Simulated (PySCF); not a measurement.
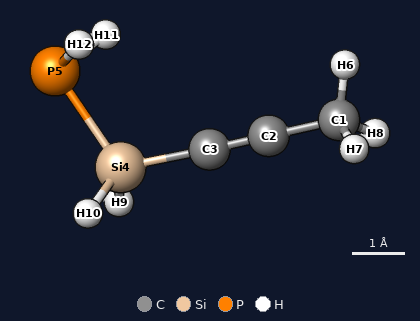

Figure 1. The structure as given in the input (ball-and-stick view, seen at a tilt; atoms are numbered from 1 in the order of the input).

**C$_{3}$H$_{7}$PSi: one change and its effect**

System: C$_{3}$H$_{7}$PSi.
Method of the first run: GIAO PBE0/pcSseg-2 NMR shielding, non-relativistic, gas phase (PySCF 2.14.0).

The geometry comes from this level: PBE0-D3(BJ)/def2-SVP. Text and figures count atoms from 1; the logs count them from 0 in places.

### The input, the first run
```
{"job": {"kind": "nmr", "xc": "PBE0", "basis": "pcSseg-2", "pop": false}, "charge": 0, "multiplicity": 1}
C      2.508702     0.392430    -0.283675
C      1.147755     0.081596     0.110103
C      0.004109    -0.179733     0.444231
Si    -1.721628    -0.551242     0.903745
P     -3.229650     0.241139    -0.590169
H      2.524160     1.024739    -1.185251
H      3.036565     0.932258     0.517951
H      3.074930    -0.525676    -0.503391
H     -1.915245    -2.028858     0.995369
H     -2.038110     0.060674     2.228420
H     -2.504319    -0.260513    -1.713621
H     -2.612585     1.528386    -0.653605
```

The first line tells a small driver script what to run in PySCF; the rest is the geometry in Å.

Launched with:
```bash
OMP_NUM_THREADS=1 python <driver script> task.json out
```

Hardware: 1 CPU thread, shared host.

### Output (the first run)
```
coarse grid: 10848 points
cycle   1  E = -748.9531884627  dE =  2.267e-01  |g| = 3.951e-01  |ddm| = 2.743e+00
cycle   2  E = -748.9438852680  dE =  9.303e-03  |g| = 4.183e-01  |ddm| = 1.260e+00
cycle   3  E = -748.9859021386  dE = -4.202e-02  |g| = 1.474e-01  |ddm| = 7.446e-01
cycle   4  E = -748.9908546635  dE = -4.953e-03  |g| = 4.588e-02  |ddm| = 1.500e-01
cycle   5  E = -748.9913927415  dE = -5.381e-04  |g| = 8.349e-03  |ddm| = 5.013e-02
cycle   6  E = -748.9914114020  dE = -1.866e-05  |g| = 2.816e-03  |ddm| = 1.460e-02
cycle   7  E = -748.9914131530  dE = -1.751e-06  |g| = 2.457e-04  |ddm| = 3.968e-03
final grid: 95080 points
cycle   8  E = -749.0015435614  dE = -5.284e-05  |g| = 5.090e-03  |ddm| = 5.173e-02
cycle   9  E = -749.0015416362  dE =  1.925e-06  |g| = 5.641e-03  |ddm| = 1.207e-02
cycle  10  E = -749.0015498626  dE = -8.226e-06  |g| = 1.473e-03  |ddm| = 6.141e-03
cycle  11  E = -749.0015503674  dE = -5.048e-07  |g| = 3.802e-04  |ddm| = 1.626e-03
cycle  12  E = -749.0015504030  dE = -3.559e-08  |g| = 6.845e-05  |ddm| = 4.774e-04
cycle  13  E = -749.0015504042  dE = -1.257e-09  |g| = 1.686e-05  |ddm| = 1.439e-04
cycle  14  E = -749.0015504043  dE = -6.605e-11  |g| = 2.577e-06  |ddm| = 1.869e-05
converged SCF energy = -749.0015504043

GIAO shielding tensors (ppm)
atom      isotropic    diamagn.    paramagn.     s11        s22        s33       span
  0 C      178.252     242.581     -64.329    169.063    169.324    196.369     27.306
  1 C       64.745     265.218    -200.474    -30.082    -25.423    249.739    279.821
  2 C      100.017     264.187    -164.170      9.122     19.897    271.032    261.911
  3 Si     415.311     880.242    -464.931    380.211    428.800    436.923     56.712
  4 P      571.390     966.699    -395.309    539.069    566.521    608.579     69.510
  5 H       29.267      29.342      -0.075     24.396     27.795     35.610     11.215
  6 H       29.276      27.821       1.455     24.462     27.450     35.917     11.455
  7 H       29.288      28.173       1.115     24.488     27.470     35.907     11.420
  8 H       26.712      29.614      -2.902     22.977     25.510     31.648      8.671
  9 H       26.712      29.485      -2.772     22.983     25.505     31.649      8.666
 10 H       29.403      31.562      -2.160     25.289     26.909     36.010     10.721
 11 H       29.392      31.418      -2.027     25.284     26.898     35.992     10.708
```

For the second run the input was changed thus:
```diff
-"xc": "PBE0"
+"xc": "B97-2"
```

What does this change do to the results?

The total energies belong to different methods, so their difference says nothing on which is more stable or more accurate. The HOMO goes from −7.22 to −6.99 eV. Of all shieldings, the largest change is that of Si4, by +4.5 ppm. The functional changes from PBE0 to B97-2. The SCF takes 13 iterations against 14.

### Output (the second run)
```
coarse grid: 10848 points
cycle   1  E = -749.3463484759  dE =  2.126e-01  |g| = 3.949e-01  |ddm| = 2.743e+00
cycle   2  E = -749.3343500020  dE =  1.200e-02  |g| = 4.335e-01  |ddm| = 1.261e+00
cycle   3  E = -749.3804950158  dE = -4.615e-02  |g| = 1.511e-01  |ddm| = 7.572e-01
cycle   4  E = -749.3858290640  dE = -5.334e-03  |g| = 4.571e-02  |ddm| = 1.500e-01
cycle   5  E = -749.3863650386  dE = -5.360e-04  |g| = 9.478e-03  |ddm| = 4.845e-02
cycle   6  E = -749.3863900133  dE = -2.497e-05  |g| = 2.609e-03  |ddm| = 1.564e-02
cycle   7  E = -749.3863914818  dE = -1.468e-06  |g| = 2.564e-04  |ddm| = 3.644e-03
final grid: 95080 points
cycle   8  E = -749.3936442958  dE = -6.469e-05  |g| = 4.002e-03  |ddm| = 1.158e-01
cycle   9  E = -749.3936442578  dE =  3.795e-08  |g| = 2.547e-03  |ddm| = 4.330e-03
cycle  10  E = -749.3936448102  dE = -5.524e-07  |g| = 1.936e-03  |ddm| = 3.230e-03
cycle  11  E = -749.3936456998  dE = -8.897e-07  |g| = 5.359e-04  |ddm| = 1.833e-03
cycle  12  E = -749.3936457699  dE = -7.008e-08  |g| = 4.405e-05  |ddm| = 4.837e-04
cycle  13  E = -749.3936457703  dE = -3.698e-10  |g| = 8.689e-06  |ddm| = 5.962e-05
converged SCF energy = -749.3936457703

GIAO shielding tensors (ppm)
atom      isotropic    diamagn.    paramagn.     s11        s22        s33       span
  0 C      176.966     243.547     -66.581    167.871    168.133    194.894     27.023
  1 C       67.512     265.609    -198.097    -26.296    -21.752    250.585    276.882
  2 C      101.965     264.672    -162.708     12.617     23.051    270.225    257.608
  3 Si     419.787     880.505    -460.718    385.546    432.526    441.291     55.745
  4 P      568.103     967.026    -398.924    535.757    562.350    606.201     70.444
  5 H       29.362      29.529      -0.168     24.551     27.914     35.620     11.069
  6 H       29.370      27.853       1.517     24.617     27.574     35.919     11.302
  7 H       29.382      28.241       1.140     24.642     27.594     35.909     11.268
  8 H       26.908      29.841      -2.934     23.211     25.722     31.791      8.580
  9 H       26.909      29.701      -2.792     23.217     25.717     31.792      8.575
 10 H       29.541      31.831      -2.290     25.521     27.082     36.022     10.501
 11 H       29.531      31.679      -2.149     25.517     27.071     36.004     10.487
```

### The two runs side by side

```tsv
quantity	the first run	the second run
outcome	converged	converged
total energy (hartree)	−749.001550	−749.393646
HOMO (eV)	−7.22	−6.99
LUMO (eV)	−0.25	−0.26
dipole moment (D)	2.47	2.44
shielding of C1 (ppm)	178.3	177.0
shielding of C2 (ppm)	64.7	67.5
shielding of C3 (ppm)	100.0	102.0
shielding of Si4 (ppm)	415.3	419.8
shielding of P5 (ppm)	571.4	568.1
shielding of H9 (ppm)	26.7	26.9
shielding of H10 (ppm)	26.7	26.9
SCF iterations	14	13
basis functions	292	292
wall time (shared host)	69 s	63 s
```

Hardware used for the timed runs behind this: one thread of Arm Neoverse N1. The machines were shared with other jobs.
